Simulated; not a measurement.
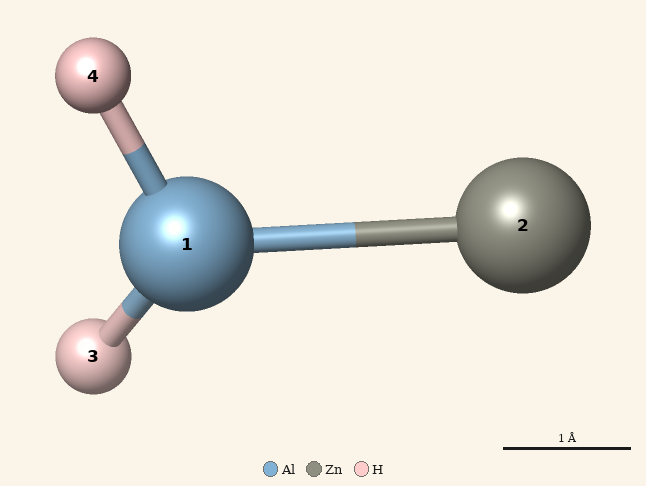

The view is orthographic, and the bar gives the scale. Charge 0, doublet. The computed structure is the end point of a PBE0-D4/def2-TZVP optimisation. No frequency run is at hand to confirm it as a minimum.

Reconstruct the coordinates (Å) as seen: x to the right, y up, z towards the viewer, origin at the mean of the atomic positions.

```xyz
4
AlH2Zn
Al  -0.29  -0.15   0.20
Zn   2.36   0.00   0.00
H   -1.03  -1.04  -0.90
H   -1.03   1.18   0.70
```

Run time: the PBE0-D4/def2-TZVP relaxation behind this (4 atoms in its input) took 30 s of wall time on 2 threads of Arm Neoverse V1. The host was shared with other jobs. The program was a development build.
